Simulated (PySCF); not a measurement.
## C6H12O: NMR shielding calculation

- system: C6H12O
- method: GIAO wB97X-D/pcSseg-1 NMR shielding, non-relativistic, IEF-PCM chloroform (PySCF 2.14.0)

The geometry comes from this level: GFN2-xTB. Figures and captions count atoms from 1; the log counts them from 0 in places.

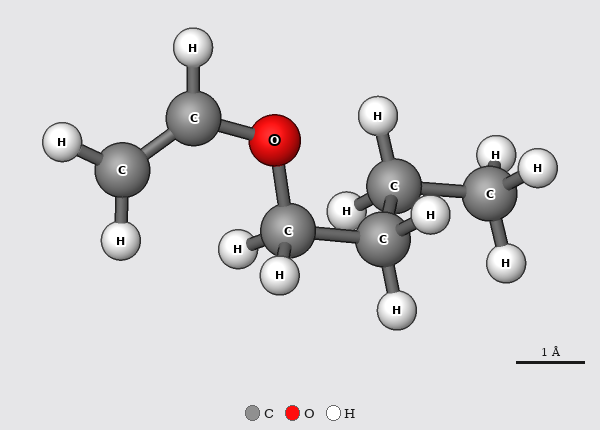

**Figure 1.** The input geometry (ball-and-stick view, seen at a tilt).

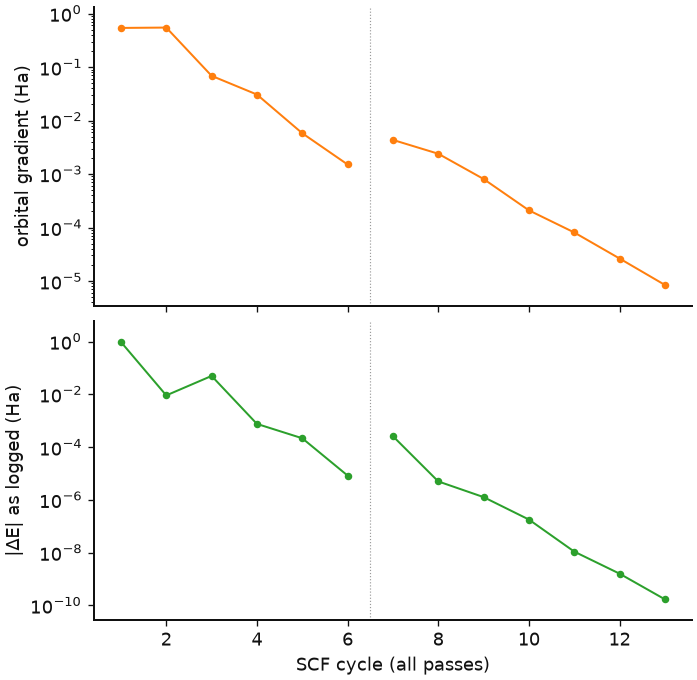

**Figure 2.** Convergence of the self-consistent field: orbital gradient and size of the energy change against the SCF cycle. The dotted line marks the change from a coarse to the final integration grid. The first 6 cycles use a coarse grid, the final grid takes over at cycle 7, and the field converges after 13 cycles in all.

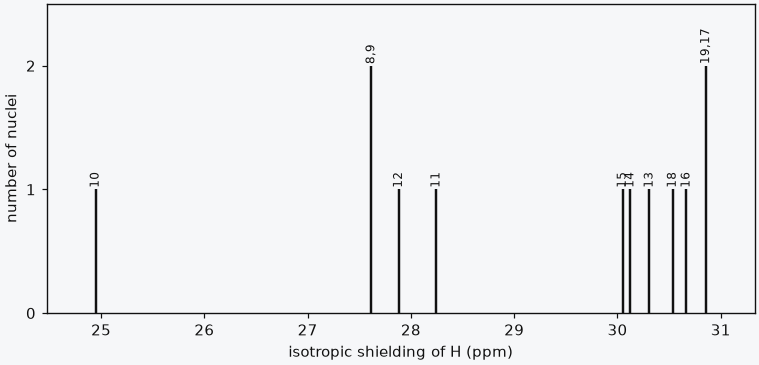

**Figure 3.** Isotropic shieldings of the hydrogen nuclei in this fixed geometry, labelled by atom number; shielding grows to the right, so chemical shift grows to the left. The least shielded is H10 (24.9 ppm), the most shielded H17 (30.9 ppm).

The input that produced these results follows, with the program's output.

### Input file
```
{"job": {"xc": "wB97X-D", "basis": "pcSseg-1", "solvent": "chloroform", "kind": "nmr", "pop": true}, "charge": 0, "multiplicity": 1}
C      3.343754    -0.213275    -0.514174
C      2.513999    -0.928790     0.229332
O      1.265065    -0.621507     0.640863
C      0.729057     0.624439     0.239062
C     -0.687936     0.740001     0.790018
C     -1.632090    -0.278313     0.154985
C     -3.038704    -0.177190     0.730290
H      4.314061    -0.602248    -0.758310
H      3.104463     0.760492    -0.901193
H      2.786283    -1.906706     0.605220
H      0.717541     0.687510    -0.858082
H      1.356748     1.439151     0.627080
H     -1.052395     1.752291     0.604410
H     -0.654271     0.579877     1.869002
H     -1.234498    -1.279387     0.327305
H     -1.667050    -0.112848    -0.924460
H     -3.025358    -0.351377     1.803864
H     -3.692845    -0.914457     0.271124
H     -3.455627     0.811587     0.549720
```

The first line tells a small driver script what to run in PySCF; the rest is the geometry in Å.

Command:
```bash
OMP_NUM_THREADS=1 python <driver script> task.json out
```

### Log
```
coarse grid: 15048 points
cycle   1  E = -310.8048891527  dE =  9.615e-01  |g| = 5.388e-01  |ddm| = 3.613e+00
cycle   2  E = -310.8139631306  dE = -9.074e-03  |g| = 5.474e-01  |ddm| = 6.404e-01
cycle   3  E = -310.8635800445  dE = -4.962e-02  |g| = 6.855e-02  |ddm| = 3.255e-01
cycle   4  E = -310.8643357724  dE = -7.557e-04  |g| = 3.064e-02  |ddm| = 5.677e-02
cycle   5  E = -310.8645516752  dE = -2.159e-04  |g| = 5.790e-03  |ddm| = 2.630e-02
cycle   6  E = -310.8645600171  dE = -8.342e-06  |g| = 1.507e-03  |ddm| = 5.804e-03
final grid: 142920 points
cycle   7  E = -310.9220142590  dE = -2.590e-04  |g| = 4.343e-03  |ddm| = 4.297e-02
cycle   8  E = -310.9220192603  dE = -5.001e-06  |g| = 2.395e-03  |ddm| = 9.104e-03
cycle   9  E = -310.9220205329  dE = -1.273e-06  |g| = 8.074e-04  |ddm| = 2.275e-03
cycle  10  E = -310.9220207125  dE = -1.796e-07  |g| = 2.094e-04  |ddm| = 1.151e-03
cycle  11  E = -310.9220207234  dE = -1.095e-08  |g| = 8.079e-05  |ddm| = 2.555e-04
cycle  12  E = -310.9220207250  dE = -1.599e-09  |g| = 2.632e-05  |ddm| = 1.094e-04
cycle  13  E = -310.9220207252  dE = -1.703e-10  |g| = 8.434e-06  |ddm| = 3.561e-05
converged SCF energy = -310.9220207252

GIAO shielding tensors (ppm)
atom      isotropic    diamagn.    paramagn.     s11        s22        s33       span
  0 C       99.682     258.346    -158.664      6.685    116.995    175.365    168.680
  1 C       24.969     247.432    -222.463    -86.831     56.479    105.259    192.090
  2 O      201.876     401.976    -200.100     92.457    228.991    284.180    191.723
  3 C      117.481     250.523    -133.042     99.338    104.018    149.088     49.750
  4 C      151.360     250.002     -98.642    138.907    147.828    167.345     28.438
  5 C      162.628     248.565     -85.937    147.374    168.008    172.502     25.129
  6 C      170.626     244.693     -74.068    160.093    164.063    187.720     27.627
  7 H       27.600      27.786      -0.186     26.086     26.223     30.489      4.403
  8 H       27.632      33.369      -5.737     25.114     25.357     32.424      7.311
  9 H       24.946      29.206      -4.260     21.409     25.827     27.601      6.192
 10 H       28.245      35.294      -7.048     23.975     29.363     31.399      7.424
 11 H       27.882      32.984      -5.102     23.323     28.449     31.874      8.551
 12 H       30.310      32.657      -2.348     25.695     29.707     35.526      9.830
 13 H       30.123      32.854      -2.731     26.169     29.894     34.307      8.138
 14 H       30.049      33.395      -3.346     24.228     31.355     34.564     10.336
 15 H       30.667      33.189      -2.521     25.694     30.527     35.780     10.086
 16 H       30.871      28.619       2.252     26.605     29.114     36.893     10.288
 17 H       30.534      27.524       3.009     25.880     27.796     37.925     12.045
 18 H       30.842      28.442       2.400     26.621     28.970     36.935     10.314
```

### Results in brief

```json
{"quantity": "outcome", "value": "converged"}
{"quantity": "total energy", "value": "−310.922021 hartree"}
{"quantity": "HOMO", "value": "−8.63 eV"}
{"quantity": "LUMO", "value": "2.84 eV"}
{"quantity": "dipole moment", "value": "1.14 D"}
{"quantity": "isotropic shielding, C", "value": "25.0 to 170.6 ppm"}
{"quantity": "isotropic shielding, O", "value": "201.9 ppm"}
{"quantity": "isotropic shielding, H", "value": "24.9 to 30.9 ppm"}
{"quantity": "hardware", "value": "1 CPU thread, shared host"}
{"quantity": "wall time", "value": "40 s"}
{"quantity": "peak memory", "value": "0.98 GiB"}
```

Hardware: one thread of AMD EPYC 7R43. The machine was shared with other jobs.
